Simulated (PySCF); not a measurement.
**C$_{2}$H$_{6}$Cl$_{4}$Si$_{2}$ (SMILES C[Si](Cl)(Cl)[Si](C)(Cl)Cl): density, localisation and related maps**

```
atom    x (Å)    y (Å)    z (Å)
   C  -2.4890   0.5993  -0.2505
  Si  -1.0400  -0.5164   0.0550
  Cl  -1.0215  -2.0405  -1.3506
  Cl  -1.1761  -1.3696   1.9410
  Si   1.0400   0.5166  -0.0581
   C   2.4888  -0.5996   0.2471
  Cl   1.1762   1.3705  -1.9437
  Cl   1.0218   2.0401   1.3483
   H  -3.4323   0.0363  -0.1896
   H  -2.5007   1.4058   0.4983
   H  -2.4008   1.0457  -1.2530
   H   2.4020  -1.0436   1.2506
   H   2.4986  -1.4076  -0.5001
   H   3.4324  -0.0374   0.1832
```

Geometry: PBE0-D3(BJ)/def2-SVP.

Method: PBE0/pcSseg-1, SCF density, in a chloroform solvent model, non-relativistic in PySCF 2.14.0.

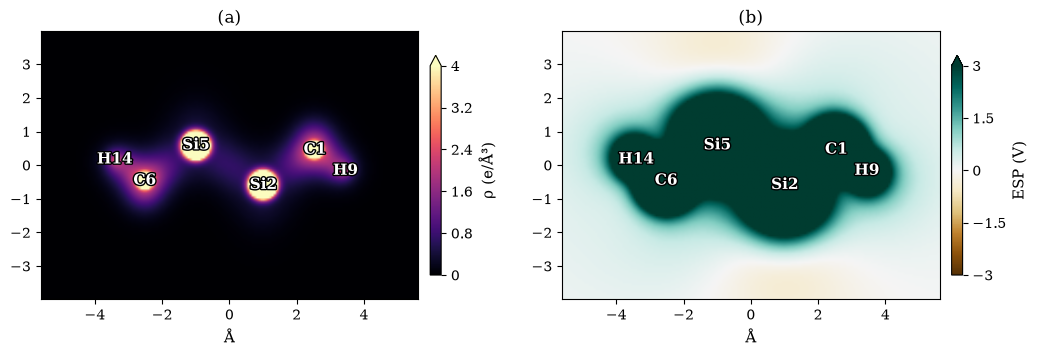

Figure 1. (a) total electron density; (b) electrostatic potential on the plane of atoms Si2, C1 and H9.

**Describe what can be read from this map.**

The plane passes through C, Si and H nuclei.
C–Si (1.85 Å): ρ is about 1 e/Å³ halfway.
Si–Si (2.33 Å): the density is about 0.71 e/Å³ at the midpoint.
C–H (1.10 Å): ρ at the midpoint is about 1.9 e/Å³.
In this plane, outside the dense part of the molecule, the potential is most negative (−0.4 V) near Cl8, which lies off the plane.

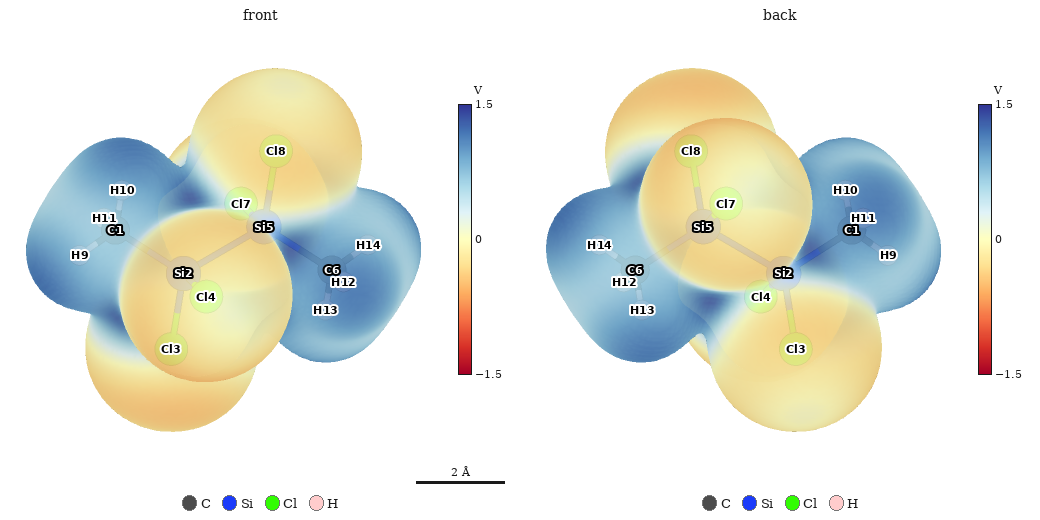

Figure 2. The molecular electrostatic potential painted on the density surface at 0.002 e/bohr³, seen from the front and from behind; the colour scale runs from red (negative) to blue (positive).

**Describe the electrostatic potential map.**

The most negative region (about −0.5 V) lies over Cl3, Cl4, Cl7 and Cl8, the most positive (about +1.3 V) over Si2 and Si5.

The PBE0/pcSseg-1 NMR shielding run behind this (14 atoms in its input) took 50 s (wall time) on one thread of Arm Neoverse V1, with a peak memory of 1.2 GiB. The host was shared with other jobs, which can slow a run.
